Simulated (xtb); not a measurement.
# Frequency calculation, with input and output: CH₃ClF₂NSi (part 1 of 2)

CH₃ClF₂NSi, multiplicity 2, SMILES C[N][Si](F)(F)Cl, computed with GFN2-xTB (xtb 6.7.1).

The geometry was optimised with GFN2-xTB.

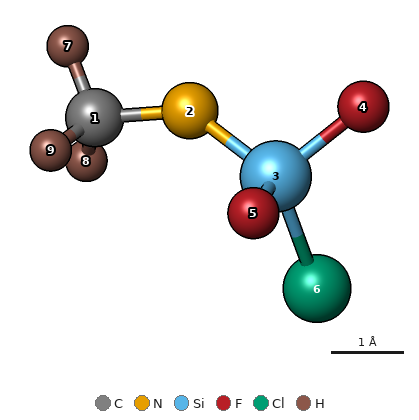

The input geometry (ball-and-stick view, seen at a tilt; atoms are numbered from 1 in the order of the input).

**Input (geom.xyz)**
```
9
CH3ClF2NSi
C     -0.19739    -1.48276     0.18116
N     -0.25974    -0.14661     0.53660
Si     0.18383     1.35483    -0.05641
F     -0.06961     2.39365     1.12015
F      1.74942     1.54065    -0.33921
Cl    -0.80561     1.92297    -1.69586
H     -0.43465    -2.09304     1.05941
H     -0.94858    -1.71330    -0.58840
H      0.78232    -1.77637    -0.21744
```

**File .CHRG**
```
0
```

**File .UHF**
```
1
```

**File xcontrol**
```
$hess
   sccacc=30
$end
```

Machine: 1 thread of Intel Xeon @ 2.50GHz (Skylake/Cascade Lake), 189 GiB of memory available, shared host.

Command:
```bash
xtb geom.xyz --hess --input xcontrol | tee xtb.out
```

**What the program printed**
```
* xtb version 6.7.1
   ID    Z sym.   atoms
    1    6 C      1
    2    7 N      2
    3   14 Si     3
    4    9 F      4, 5
    5   17 Cl     6
    6    1 H      7-9

           -------------------------------------------------
          |                Calculation Setup                |
           -------------------------------------------------

          program call               : xtb geom.xyz --hess --input xcontrol
          coordinate file            : geom.xyz
          omp threads                :                     1

           -------------------------------------------------
          |                 G F N 2 - x T B                 |
           -------------------------------------------------

      * Hamiltonian:
        H0-scaling (s, p, d)           1.850000    2.230000    2.230000
        zeta-weighting                 0.500000
      * Dispersion:
        s8                             2.700000
        a1                             0.520000
        a2                             5.000000
        s9                             5.000000
      * Repulsion:
        kExp                           1.500000    1.000000
        rExp                           1.000000
      * Coulomb:
        alpha                          2.000000
        third order                    shell-resolved
        anisotropic                    true
        a3                             3.000000
        a5                             4.000000
        cn-shift                       1.200000
        cn-exp                         4.000000
        max-rad                        5.000000

          ...................................................
          :                      SETUP                      :
          :.................................................:
          :  # basis functions                  39          :
          :  # atomic orbitals                  37          :
          :  # shells                           17          :
          :  # electrons                        37          :
          :  max. iterations                   250          :
          :  Hamiltonian                  GFN2-xTB          :
          :  restarted?                      false          :
          :  GBSA solvation                  false          :
          :  PC potential                    false          :
          :  electronic temp.          300.0000000     K    :
          :  accuracy                    1.0000000          :
          :  -> integral cutoff          0.2500000E+02      :
          :  -> integral neglect         0.1000000E-07      :
          :  -> SCF convergence          0.1000000E-05 Eh   :
          :  -> wf. convergence          0.1000000E-03 e    :
          :  Broyden damping             0.4000000          :
          :  net charge                          0          :
          :  unpaired electrons                  1          :
          ...................................................

 iter      E             dE          RMSdq      gap      omega  full diag
   1    -22.5080678 -0.225081E+02  0.613E+00    7.34       0.0  T
   2    -22.5524723 -0.444044E-01  0.371E+00    7.22       1.0  T
   3    -22.5551661 -0.269389E-02  0.252E+00    7.29       1.0  T
   4    -22.5618107 -0.664460E-02  0.979E-01    7.17       1.0  T
   5    -22.5621086 -0.297809E-03  0.683E-01    7.15       1.0  T
   6    -22.5629283 -0.819774E-03  0.297E-01    7.17       1.0  T
   7    -22.5629502 -0.219120E-04  0.139E-01    7.25       1.0  T
   8    -22.5630450 -0.947169E-04  0.649E-02    7.20       1.0  T
   9    -22.5630516 -0.667135E-05  0.327E-02    7.21       1.0  T
  10    -22.5630533 -0.172192E-05  0.171E-02    7.21       2.0  T
  11    -22.5630537 -0.323446E-06  0.131E-02    7.21       2.6  T
  12    -22.5630530  0.666058E-06  0.239E-02    7.21       1.4  T
  13    -22.5630541 -0.107333E-05  0.560E-03    7.21       6.0  T
  14    -22.5630541 -0.499166E-07  0.190E-03    7.21      17.6  T
  15    -22.5630541 -0.600636E-08  0.883E-04    7.21      37.8  T
  16    -22.5630541 -0.111813E-08  0.898E-04    7.21      37.1  T

   *** convergence criteria satisfied after 16 iterations ***

         #    Occupation            Energy/Eh            Energy/eV
      -------------------------------------------------------------
         1        2.0000           -1.0661511             -29.0114
       ...           ...                  ...                  ...
        13        2.0000           -0.5106657             -13.8959
        14        2.0000           -0.5080362             -13.8244
        15        2.0000           -0.4832195             -13.1491
        16        2.0000           -0.4527488             -12.3199
        17        2.0000           -0.4507903             -12.2666
        18        1.6971           -0.4108000             -11.1784
        19        1.3029           -0.4092165             -11.1353 (HOMO)
        20                         -0.1441711              -3.9231 (LUMO)
        21                         -0.1270498              -3.4572
        22                         -0.1177330              -3.2037
        23                         -0.0190156              -0.5174
        24                          0.0005997               0.0163
       ...                                ...                  ...
        37                          0.9655115              26.2729
      -------------------------------------------------------------
                  HL-Gap            0.2650454 Eh            7.2123 eV
             Fermi-level           -0.3433510 Eh           -9.3431 eV

 SCC (total)                   0 d,  0 h,  0 min,  0.019 sec
 SCC setup                      ...        0 min,  0.000 sec (  0.885%)
 Dispersion                     ...        0 min,  0.000 sec (  0.402%)
 classical contributions        ...        0 min,  0.000 sec (  0.140%)
 integral evaluation            ...        0 min,  0.003 sec ( 14.450%)
 iterations                     ...        0 min,  0.011 sec ( 57.089%)
 molecular gradient             ...        0 min,  0.005 sec ( 25.281%)
 printout                       ...        0 min,  0.000 sec (  1.504%)

         :::::::::::::::::::::::::::::::::::::::::::::::::::::
         ::                     SUMMARY                     ::
         :::::::::::::::::::::::::::::::::::::::::::::::::::::
         :: total energy             -22.439377584156 Eh    ::
         :: gradient norm              0.000080077407 Eh/a0 ::
         :: HOMO-LUMO gap              7.212252305417 eV    ::
         ::.................................................::
         :: SCC energy               -22.563047510550 Eh    ::
         :: -> isotropic ES            0.051425515079 Eh    ::
         :: -> anisotropic ES         -0.000639473432 Eh    ::
         :: -> anisotropic XC          0.000909574267 Eh    ::
         :: -> dispersion             -0.006035788905 Eh    ::
         :: repulsion energy           0.123669926394 Eh    ::
         :: add. restraining           0.000000000000 Eh    ::
         :: total charge              -0.000000000000 e     ::
         :::::::::::::::::::::::::::::::::::::::::::::::::::::

           -------------------------------------------------
          |                Numerical Hessian                |
           -------------------------------------------------
step length          :   0.00500
SCC accuracy         :  30.00000
Hessian scale factor :   1.00000
frozen atoms in %    :   0.00000    0
RMS gradient         :   0.00008
estimated CPU  time      0.01 min

writing file <hessian>.

 projected vibrational frequencies (cm⁻¹)
eigval :       -0.00    -0.00    -0.00     0.00     0.00     0.00
eigval :       57.72    85.46   101.41   146.73   170.37   216.68
eigval :      246.58   282.00   496.54   739.52   858.56   882.82
eigval :      929.22  1053.32  1327.26  1354.15  1375.10  1384.25
eigval :     2844.90  2874.16  2916.45
           -------------------------------------------------
          |                Property Printout                |
           -------------------------------------------------

    * Orbital Energies and Occupations

         #    Occupation            Energy/Eh            Energy/eV
      -------------------------------------------------------------
         1        2.0000           -1.0661517             -29.0115
       ...           ...                  ...                  ...
         7        2.0000           -0.5441033             -14.8058
         8        2.0000           -0.5422782             -14.7561
         9        2.0000           -0.5398977             -14.6914
        10        2.0000           -0.5316749             -14.4676
        11        2.0000           -0.5300531             -14.4235
        12        2.0000           -0.5179389             -14.0938
        13        2.0000           -0.5106671             -13.8960
        14        2.0000           -0.5080375             -13.8244
        15        2.0000           -0.4832209             -13.1491
        16        2.0000           -0.4527498             -12.3199
        17        2.0000           -0.4507912             -12.2667
        18        1.6971           -0.4108005             -11.1785
        19        1.3029           -0.4092168             -11.1354 (HOMO)
        20                         -0.1441742              -3.9232 (LUMO)
        21                         -0.1270529              -3.4573
        22                         -0.1177360              -3.2038
        23                         -0.0190171              -0.5175
        24                          0.0005984               0.0163
        25                          0.0042708               0.1162
        26                          0.0071770               0.1953
        27                          0.0124958               0.3400
        28                          0.0558287               1.5192
        29                          0.0639609               1.7405
        30                          0.1239833               3.3738
       ...                                ...                  ...
        37                          0.9655087              26.2728
      -------------------------------------------------------------
                  HL-Gap            0.2650426 Eh            7.2122 eV
             Fermi-level           -0.3433521 Eh           -9.3431 eV

     #   Z          covCN         q      C6AA      α(0)
     1   6 C        3.694    -0.030    21.289     6.601
     2   7 N        1.731    -0.232    26.840     7.665
     3  14 Si       3.050     0.640   158.008    27.283
     4   9 F        0.705    -0.240    11.672     4.034
     5   9 F        0.705    -0.243    11.698     4.039
     6  17 Cl       0.805    -0.168   104.312    15.624
     7   1 H        0.924     0.094     1.837     2.119
     8   1 H        0.923     0.100     1.784     2.089
     9   1 H        0.924     0.078     2.001     2.212

 Mol. C6AA /au·bohr⁶  :       1826.126439
 Mol. C8AA /au·bohr⁸  :      67103.191984
 Mol. α(0) /au        :         71.666430

Wiberg/Mayer (AO) data.
largest (>0.10) Wiberg bond orders for each atom

 ---------------------------------------------------------------------------
     #   Z sym  total        # sym  WBO       # sym  WBO       # sym  WBO
```
